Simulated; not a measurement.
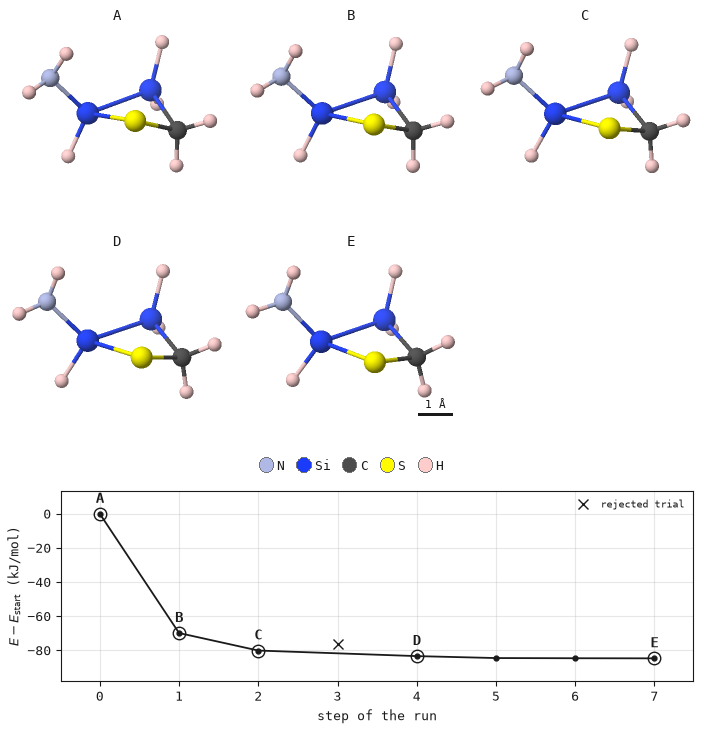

Frames of a relaxation of CH7NSSi2 (coarse preliminary run), marked on the history of the run. Style: ball-and-stick. Shown at a tilt.

The start comes from a force field.

Theory: RKS PBE-D4/def2-SVP. Settings: force threshold 0.03 eV/Å; at most 200 steps.

> What happens along the run?

The S atom moves most after the best rigid fit: 0.49 Å. Largest moves by element: S 0.49 Å, H 0.44 Å, Si 0.23 Å, C 0.18 Å, N 0.12 Å. Among the contacts that change: Si–Si 2.244 → 2.342 Å, H–Si 1.445 → 1.511 Å, C–H 1.045 → 1.109 Å, C–Si 1.985 → 1.922 Å. Bond angles that change, for instance: N–Si–S 102.4° → 118.7°, Si–N–H 110.1° → 120.3°, Si–Si–H 117.3° → 125.1°. After 6 accepted moves (7 points after the start) the energy has fallen by 84.6 kJ/mol. Largest force component: 3 eV/Å at the start, 0.026 eV/Å at the end. The line search rejected the trial step at point 3 of the run, counted from 0. Cost: 11 s on 4 threads of Arm Neoverse V2, on a shared host. From step 0 to 1: the S atom moves most (0.20 Å), energy −69.8 kJ/mol. From step 1 to 2: an H atom moves most (0.16 Å), energy −10.3 kJ/mol. From step 2 to 4: the S atom moves most (0.10 Å), energy −3.26 kJ/mol. From step 4 to 7: the S atom moves most (0.14 Å), energy −1.32 kJ/mol.
